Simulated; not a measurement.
# MnBi2Se4 (element-swapped structure, charge +1): how the settings move a relaxation

Question: which choices in the input matter for MnBi2Se4 (element-swapped structure, charge +1)?

Program: an electronic-structure code. Level of theory: reference: DFT r2SCAN, plane waves, PAW, scalar-relativistic, no spin polarisation. These are calculated values, not measurements.

### 1 Starting point

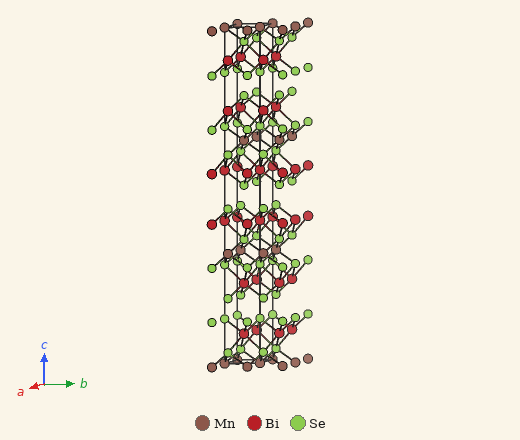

Start, viewed slightly off an axis; manganese brown, bismuth red, selenium green. 2×2×1 cells are drawn. Atoms on the faces are drawn again on the opposite ones. The cell drawn here is the conventional one.

Structure file:

```xyz
7
Lattice="2.0615 3.5705 0.0000 -2.0615 3.5705 0.0000 0.0000 -2.3804 12.9735" Properties=species:S:1:pos:R:3 pbc="T T T"
Mn    0.0000    0.0000    0.0000
Bi    0.0000    2.3804    3.5638
Bi    0.0000    2.3804    9.4097
Se    0.0000    0.0000    5.1881
Se    0.0000    4.7607    7.7854
Se    0.0000    0.0000   11.4582
Se    0.0000    4.7607    1.5153
```

### 2 The reference run

Contents of input.yaml:

```yaml
crystal:
  lattice:
    - [2.061453, 3.570536, 0.0]
    - [-2.061453, 3.570536, 0.0]
    - [0.0, -2.380358, 12.973465]
  atoms:
    - { symbol: Mn, position: [0.0, 0.0, 0.0] }
    - { symbol: Bi, position: [0.4249, 0.4249, 0.2747] }
    - { symbol: Bi, position: [0.5751, 0.5751, 0.7253] }
    - { symbol: Se, position: [0.1333, 0.1333, 0.3999] }
    - { symbol: Se, position: [0.8667, 0.8667, 0.6001] }
    - { symbol: Se, position: [0.2944, 0.2944, 0.8832] }
    - { symbol: Se, position: [0.7056, 0.7056, 0.1168] }
  symmetry: { tolerance: 0.0003 }
kpoints:
  mp_grid: { grid: [5, 5, 5], shift: [0, 0, 0] }
magnetization:
  spin_polarized: false
scf:
  occupations: { method: fermi_dirac }
hamiltonian:
  pseudopotentials: { kind: paw }
  xc: r2scan
total_charge: 1
basis:
  ecutwfc: 500
output:
  forces: true
  stress: true
  eigenvalues: true
  write_density: true
  write_potential: true
  elf: true
  volumetric_format: npy
relax:
  max_steps: 40
  cell: {}
```

On the command line:

```bash
$ dft run input.yaml --threads 1 --pin off --max-ram 2560MiB --backend cpu --events-out ev --progress --plain --runs-dir out
```

The log of the run (excerpt; [...] marks lines left out):

```text
Warning: crystal.lattice misses the space group found at crystal.symmetry.tolerance 3.0e-4 in a digit that the deck types, which is why this is a warning: making the lattice exact moves one of its numbers by a whole unit of that number's last typed decimal, or more. The operation that it [...]
Warning: RAYON_NUM_THREADS=1 ignored (pool sized by the plan → 1); use --threads N
[...]
Pseudopotentials: kind: paw
Pseudopotential: Mn, paw, valence charge 15, recommended cutoff 500 eV (meta_gga), Mn.paw
Pseudopotential: Bi, paw, valence charge 15, recommended cutoff 500 eV (meta_gga), Bi.paw
Pseudopotential: Se, paw, valence charge 16, recommended cutoff 500 eV (meta_gga), Se.paw
Functional definition: r2SCAN
[...]
Crystal: 7 atoms, lattice volume = 190.982 Å³
Basis set: ecut = 500 eV, 4847 PW (Γ), exchange–correlation on 128×128×400 points (64 copies of the dense FFT grid, shifted against one another)
Bands: 65, of which v1, the nominal top of the filled ones, is band 54 counted from 1 (53 counted from 0)
Symmetry: 12 space group operations
Space group: R-3m (ITA 166), of the structure as read, at distance tolerance 1.7e-3 Å
k-points: 19 of 125
[...]
SCF iter   1: F=—  HF=-50647.891058 eV  |F-HF|=—  |Δ(HF+E_count)|=         —  Δρ=7.20e-2  dr2=1.94e1  dr2_τ=2.04e-1  ethr=1.77e-3  ⟨swp⟩=6.2  Hψ=4260  notcnv=0  defer=12
[...]
relax step   1: F+E_penalty+E_count = -50647.02855385 eV  Δ(F+E_penalty+E_count) = +0.000e0 eV  max|allowed force component| = 1.743e0 eV/Å  Δτ_max = 0.0000 Å  P = -6.733 GPa  Ω = 190.982 Å³  (13 SCF iters, dr2 threshold 1.00e-7 eV, accepted)
[...]
Fermi energy:    9.407241 eV
[...]
--- Forces (eV/Å), atoms counted from 1 ---
  atom   1  Mn     0.00000000     0.00000000     0.00000000
  atom   2  Bi     0.00000000     0.00000000    -0.00733219
  atom   3  Bi    -0.00000000    -0.00000000     0.00733219
  atom   4  Se    -0.00000000    -0.00000000     0.00119236
  atom   5  Se     0.00000000     0.00000000    -0.00119236
  atom   6  Se    -0.00000000     0.00000000    -0.00571149
  atom   7  Se     0.00000000    -0.00000000     0.00571149
[...]
--- Stress (GPa, compression-positive) ---
        0.019729      -0.000000      -0.000000
       -0.000000       0.019729      -0.000000
       -0.000000      -0.000000       0.025264
  P = ⅓ Tr σ = 0.0216 GPa (0.216 kbar)
--- Band table (eV; the first three rows and the last of 19) ---
[...]
--- Relaxed structure (7 steps of the walk, 7 accepted, 1 SCFs on fresh bases) ---
  F+E_penalty+E_count = -50649.32733406 eV   max|allowed force component| = 7.332e-3 eV/Å   (the final SCF, on the basis selected at the relaxed cell)
  cell:  # Å, volume = 178.1498 Å³
    - [1.950713031424652, 3.3787340814141995, 8.681143509633339e-8]
    - [-1.950713031424652, 3.3787340814141995, 8.681143509633339e-8]
    - [3.243598327782402e-32, -2.252489734850356, 13.514747465286048]
  atoms:
    - { symbol: Mn, position: [1.2734620893092932e-20, 1.2734620893094169e-20, 3.8203770453807854e-20] }
    - { symbol: Bi, position: [0.41931214133322076, 0.41931214133322076, 0.25793642399966277] }
    - { symbol: Bi, position: [0.5806878586667792, 0.5806878586667792, 0.7420635760003373] }
    - { symbol: Se, position: [0.12573425636386987, 0.12573425636386987, 0.37720276909160955] }
    - { symbol: Se, position: [0.8742657436361303, 0.8742657436361303, 0.6227972309083903] }
    - { symbol: Se, position: [0.3043538306522414, 0.3043538306522414, 0.9130614919567241] }
    - { symbol: Se, position: [0.6956461693477585, 0.6956461693477585, 0.08693850804327563] }
```

It took 2.6 min on 1 thread of Intel Xeon 6975P-C (Granite Rapids), shared host; peak memory 1.1 GiB.

### 3 Variant: accuracy low

input.yaml, as its differences from that of step 2:

```diff
@@ -30,6 +30,2 @@
   eigenvalues: true
-  write_density: true
-  write_potential: true
-  elf: true
-  volumetric_format: npy
 relax:
@@ -37 +33,2 @@
   cell: {}
+accuracy: low
```

On the command line:

```bash
$ dft run input.yaml --threads 1 --pin off --max-ram 2560MiB --backend cpu --events-out ev --progress --plain --runs-dir out
```

The log of the run (excerpt; [...] marks lines left out):

```text
Warning: crystal.lattice misses the space group found at crystal.symmetry.tolerance 3.0e-4 in a digit that the deck types, which is why this is a warning: making the lattice exact moves one of its numbers by a whole unit of that number's last typed decimal, or more. The operation that it [...]
settings of this run that can trade accuracy for cost: accuracy: low. Do not mix this run's numbers with those of runs without the same settings; the input reference describes each key
Warning: RAYON_NUM_THREADS=1 ignored (pool sized by the plan → 1); use --threads N
[...]
[... 5 set-up lines as earlier in the session ...]
[...]
Crystal: 7 atoms, lattice volume = 190.982 Å³
[...]
  F+E_penalty+E_count = -50649.32730819 eV   max|allowed force component| = 7.334e-3 eV/Å   (the final SCF, on the basis selected at the relaxed cell)
  cell:  # Å, volume = 178.1500 Å³
    - [1.9507129713678704, 3.3787339773928022, 8.681143242366185e-8]
    - [-1.9507129713678704, 3.3787339773928022, 8.681143242366185e-8]
    - [-4.261794098622514e-33, -2.252489665503164, 13.514763261654984]
  atoms:
    - { symbol: Mn, position: [-1.2734603311126295e-20, -1.2734603311124017e-20, -3.82037704538081e-20] }
    - { symbol: Bi, position: [0.419312095772955, 0.419312095772955, 0.25793628731886464] }
    - { symbol: Bi, position: [0.5806879042270452, 0.5806879042270452, 0.7420637126811355] }
    - { symbol: Se, position: [0.1257341683372479, 0.1257341683372479, 0.37720250501174357] }
    - { symbol: Se, position: [0.8742658316627524, 0.8742658316627524, 0.6227974949882562] }
    - { symbol: Se, position: [0.30435386400410375, 0.30435386400410375, 0.9130615920123112] }
    - { symbol: Se, position: [0.6956461359958965, 0.6956461359958965, 0.0869384079876888] }
settings of this run that can trade accuracy for cost: accuracy: low. Do not mix this run's numbers with those of runs without the same settings; the input reference describes each key
```

Run time: 2.1 min. Hardware: 1 thread of Intel Xeon 6975P-C (Granite Rapids), shared host; peak memory 0.83 GiB.

Changing the accuracy level leaves the energy as it was (0.0 meV/atom).

### 4 Variant: mp_grid.grid [2, 2, 2], pseudopotentials.source jth

input.yaml, as its differences from that of step 2:

```diff
@@ -15,3 +15,3 @@
 kpoints:
-  mp_grid: { grid: [5, 5, 5], shift: [0, 0, 0] }
+  mp_grid: { grid: [2, 2, 2], shift: [0, 0, 0] }
 magnetization:
@@ -21,3 +21,3 @@
 hamiltonian:
-  pseudopotentials: { kind: paw }
+  pseudopotentials: { kind: paw, source: jth }
   xc: r2scan
@@ -30,6 +30,2 @@
   eigenvalues: true
-  write_density: true
-  write_potential: true
-  elf: true
-  volumetric_format: npy
 relax:
```

On the command line:

```bash
$ dft run input.yaml --threads 1 --pin off --max-ram 2560MiB --backend cpu --events-out ev --progress --plain --runs-dir out
```

The log of the run (excerpt; [...] marks lines left out):

```text
Warning: crystal.lattice misses the space group found at crystal.symmetry.tolerance 3.0e-4 in a digit that the deck types, which is why this is a warning: making the lattice exact moves one of its numbers by a whole unit of that number's last typed decimal, or more. The operation that it [...]
Warning: basis.ecutwfc = 500 eV is below the records' recommended 1800 eV, and the density's cutoff is lower with it unless basis.ecutrho_ratio is high enough to keep the records' density cutoff: compare with a run at a higher cutoff
Warning: <dir> the checks of this Mn dataset prove no rule for summing its radial tables, as where they were carried onto another mesh than they were made on, and Gregory's rule is taken, under which a leading mesh point left out moves its sums only by what lay on the interval it spanned. [...]
Warning: <dir> the checks of this Bi dataset prove no rule for summing its radial tables, as where they were carried onto another mesh than they were made on, and Gregory's rule is taken, under which a leading mesh point left out moves its sums only by what lay on the interval it spanned. [...]
Warning: <dir> the checks of this Se dataset prove no rule for summing its radial tables, as where they were carried onto another mesh than they were made on, and Gregory's rule is taken, under which a leading mesh point left out moves its sums only by what lay on the interval it spanned. [...]
Warning: RAYON_NUM_THREADS=1 ignored (pool sized by the plan → 1); use --threads N
[...]
[... 1 set-up line as earlier in the session ...]
[...]
Fermi energy:    6.969848 eV
[...]
--- Forces (eV/Å), atoms counted from 1 ---
  atom   1  Mn     0.00000000    -0.00000000     0.00000000
  atom   2  Bi     0.00000000    -0.00000000     0.00113339
  atom   3  Bi    -0.00000000     0.00000000    -0.00113339
  atom   4  Se     0.00000000     0.00000000    -0.00077248
  atom   5  Se     0.00000000    -0.00000000     0.00077248
  atom   6  Se    -0.00000000     0.00000000    -0.00190594
  atom   7  Se    -0.00000000    -0.00000000     0.00190594
[...]
--- Stress (GPa, compression-positive) ---
        0.002172      -0.000000      -0.000000
       -0.000000       0.002172       0.000000
       -0.000000       0.000000      -0.035873
  P = ⅓ Tr σ = -0.0105 GPa (-0.105 kbar)
--- Band table (eV) ---
[...]
--- Relaxed structure (11 steps of the walk, 10 accepted, 2 SCFs on fresh bases) ---
  F+E_penalty+E_count = -38944.51522560 eV   max|allowed force component| = 1.906e-3 eV/Å   (the final SCF, on the basis selected at the relaxed cell)
  cell:  # Å, volume = 189.4614 Å³
    - [2.0750871762650287, 3.594156419425662, 9.234638453929767e-8]
    - [-2.0750871762650287, 3.594156419425662, 9.234638453929767e-8]
    - [8.06866292900072e-34, -2.396104605964691, 12.701572034717374]
  atoms:
    - { symbol: Mn, position: [-4.329760920330725e-19, -4.3297609203307327e-19, -1.298928195429481e-18] }
    - { symbol: Bi, position: [0.41947674523101386, 0.41947674523101386, 0.2584302356930419] }
    - { symbol: Bi, position: [0.580523254768986, 0.580523254768986, 0.7415697643069582] }
    - { symbol: Se, position: [0.12127076532635271, 0.12127076532635271, 0.3638122959790582] }
    - { symbol: Se, position: [0.8787292346736472, 0.8787292346736472, 0.6361877040209417] }
    - { symbol: Se, position: [0.3088813370777714, 0.3088813370777714, 0.9266440112333144] }
    - { symbol: Se, position: [0.6911186629222285, 0.6911186629222285, 0.07335598876668564] }
```

Run time: 2 min. Hardware: 1 thread of Intel Xeon 6975P-C (Granite Rapids), shared host; peak memory 1.3 GiB.

After a change of potentials the difference of the totals has no physical meaning; a gap of 0.30 eV opens on the mesh and the final volume goes from 178.15 to 189.46 Å³. The k-point mesh changed too. The cutoff is far under what these potentials recommend, so these values carry a basis error that can be large.

### 5 Variant: lower_state_search off

input.yaml, as its differences from that of step 2:

```diff
@@ -20,2 +20,3 @@
   occupations: { method: fermi_dirac }
+  lower_state_search: "off"
 hamiltonian:
@@ -30,6 +31,2 @@
   eigenvalues: true
-  write_density: true
-  write_potential: true
-  elf: true
-  volumetric_format: npy
 relax:
```

On the command line:

```bash
$ dft run input.yaml --threads 1 --pin off --max-ram 2560MiB --backend cpu --events-out ev --progress --plain --runs-dir out
```

The log of the run (excerpt; [...] marks lines left out):

```text
Warning: crystal.lattice misses the space group found at crystal.symmetry.tolerance 3.0e-4 in a digit that the deck types, which is why this is a warning: making the lattice exact moves one of its numbers by a whole unit of that number's last typed decimal, or more. The operation that it [...]
Warning: RAYON_NUM_THREADS=1 ignored (pool sized by the plan → 1); use --threads N
[...]
[... 5 set-up lines as earlier in the session ...]
[...]
Crystal: 7 atoms, lattice volume = 190.982 Å³
Basis set: ecut = 500 eV, 4847 PW (Γ), exchange–correlation on 128×128×400 points (64 copies of the dense FFT grid, shifted against one another)
Bands: 65, of which v1, the nominal top of the filled ones, is band 54 counted from 1 (53 counted from 0)
[... 1 set-up line as earlier in the session ...]
[...]
  P = ⅓ Tr σ = 0.0216 GPa (0.216 kbar)
--- Band table (eV; the first three rows and the last of 19) ---
[...]
--- Relaxed structure (7 steps of the walk, 7 accepted, 1 SCFs on fresh bases) ---
  F+E_penalty+E_count = -50649.32730975 eV   max|allowed force component| = 7.334e-3 eV/Å   (the final SCF, on the basis selected at the relaxed cell)
  cell:  # Å, volume = 178.1501 Å³
    - [1.9507129718769611, 3.3787339782745733, 8.681143244631769e-8]
    - [-1.9507129718769611, 3.3787339782745733, 8.681143244631769e-8]
    - [5.040658170025906e-34, -2.252489666091185, 13.514770043019452]
  atoms:
    - { symbol: Mn, position: [1.2734576421055061e-20, 1.2734576421055245e-20, 3.8203770453808474e-20] }
    - { symbol: Bi, position: [0.4193120440286329, 0.4193120440286329, 0.2579361320858987] }
    - { symbol: Bi, position: [0.580687955971367, 0.580687955971367, 0.7420638679141012] }
    - { symbol: Se, position: [0.1257340906890309, 0.1257340906890309, 0.37720227206709256] }
    - { symbol: Se, position: [0.8742659093109693, 0.8742659093109693, 0.6227977279329072] }
    - { symbol: Se, position: [0.30435387737352604, 0.30435387737352604, 0.9130616321205779] }
    - { symbol: Se, position: [0.6956461226264742, 0.6956461226264742, 0.08693836787942187] }
```

Run time: 2.8 min. Hardware: 1 thread of Intel Xeon 6975P-C (Granite Rapids), shared host; peak memory 1.1 GiB.

Changing the search for lower states leaves the energy as it was (0.0 meV/atom).

### 6 A run with other settings

input.yaml, as its differences from that of step 2:

```diff
@@ -20,2 +20,3 @@
   occupations: { method: fermi_dirac }
+  max_iter: 100
 hamiltonian:
@@ -23,3 +24,3 @@
   xc: r2scan
-total_charge: 1
+total_charge: -6
 basis:
@@ -30,6 +31,2 @@
   eigenvalues: true
-  write_density: true
-  write_potential: true
-  elf: true
-  volumetric_format: npy
 relax:
```

On the command line:

```bash
$ dft run input.yaml --threads 1 --pin off --max-ram 2560MiB --backend cpu --events-out ev --progress --plain --runs-dir out
```

The log of the run (excerpt; [...] marks lines left out):

```text
Warning: crystal.lattice misses the space group found at crystal.symmetry.tolerance 3.0e-4 in a digit that the deck types, which is why this is a warning: making the lattice exact moves one of its numbers by a whole unit of that number's last typed decimal, or more. The operation that it [...]
Warning: RAYON_NUM_THREADS=1 ignored (pool sized by the plan → 1); use --threads N
[...]
[... 5 set-up lines as earlier in the session ...]
[...]
Crystal: 7 atoms, lattice volume = 190.982 Å³
Basis set: ecut = 500 eV, 4847 PW (Γ), exchange–correlation on 128×128×400 points (64 copies of the dense FFT grid, shifted against one another)
Bands: 69, of which v1, the nominal top of the filled ones, is band 58 counted from 1 (57 counted from 0)
[... 1 set-up line as earlier in the session ...]
[...]
  P = ⅓ Tr σ = 0.0002 GPa (0.002 kbar)
--- Band table (eV; the first three rows and the last of 19) ---
[...]
--- Relaxed structure (14 steps of the walk, 12 accepted, 2 SCFs on fresh bases) ---
  F+E_penalty+E_count = -50575.55526763 eV   max|allowed force component| = 1.965e-3 eV/Å   (the final SCF, on the basis selected at the relaxed cell)
  cell:  # Å, volume = 175.1712 Å³
    - [1.778947753275718, 3.081227892684046, 7.916746592164435e-8]
    - [-1.778947753275718, 3.081227892684046, 7.916746592164435e-8]
    - [-5.812925211956811e-33, -2.05415233900849, 15.978857866467548]
  atoms:
    - { symbol: Mn, position: [-7.481576458936835e-20, -7.481576458936957e-20, -2.2444715141612295e-19] }
    - { symbol: Bi, position: [0.42177413500929506, 0.42177413500929506, 0.26532240502788484] }
    - { symbol: Bi, position: [0.5782258649907048, 0.5782258649907048, 0.7346775949721149] }
    - { symbol: Se, position: [0.13732950805716299, 0.13732950805716299, 0.4119885241714889] }
    - { symbol: Se, position: [0.8626704919428372, 0.8626704919428372, 0.588011475828511] }
    - { symbol: Se, position: [0.30595453471664946, 0.30595453471664946, 0.9178636041499484] }
    - { symbol: Se, position: [0.6940454652833506, 0.6940454652833506, 0.08213639585005142] }
```

It took 7.4 min on 1 thread of Intel Xeon 6975P-C (Granite Rapids), shared host; peak memory 1.1 GiB.

### 7 A look at that input

The run converged and reported no error, with warnings (structure snapped to symmetry). Its log warns: «crystal.lattice misses the space group found at crystal.symmetry.tolerance 3.0e-4 in a digit that the deck types ...»

Look at the input: total_charge is -6. The net charge is not the one intended, so the run treats another number of electrons.

The way back: set total_charge to 1.

A change of charge puts the total energy on another scale; the final volume goes from 178.15 to 175.17 Å³. A charged periodic cell is neutralised by a uniform background, so its energy and pressure also depend on the cell's size.

### 8 Side by side

| run | ending | energy change | pressure (GPa) | gap (eV) | force (eV/Å) | cycles | time |
| --- | --- | --- | --- | --- | --- | --- | --- |
| reference | converged | 0 | 0.0 | 0.00 | 0.01 | 73 | 2.6 min |
| 1: accuracy low | converged | 0.0 meV/atom | 0.0 | 0.00 | 0.01 | 73 | 2.1 min |
| 2: mp_grid.grid [2, 2, 2], pseudopotentials.source jth | converged | not comparable | 0.0 | 0.30 | 0.00 | 161 | 2 min |
| 3: lower_state_search off | converged | 0.0 meV/atom | 0.0 | 0.00 | 0.01 | 73 | 2.8 min |
| 4: total_charge -6 | converged | not comparable | 0.0 | 0.00 | 0.00 | 284 | 7.4 min |

Times don't compare one to one where runs were asked for different outputs or read a saved state (see the inputs); cycles may leave out searches for a lower state.

What this shows: Of the converged runs whose energies compare with the reference's, none moves it noticeably. Run 2 ran under the cutoff that the potentials recommend, as the log warns, so basis error is mixed into its values, and swamps them where the cutoff is far short. Of the variants the dearest is «total_charge -6» (7.4 min), the cheapest «mp_grid.grid [2, 2, 2], pseudopotentials.source jth» (2 min), on a shared host. The reference leaves spin out although Mn can carry a moment, so its state need not be the lowest.

The reference is no final answer either: its mesh is coarse for a cell with so small a gap or none; the charged cell sits in a uniform background, which enters energy and pressure.
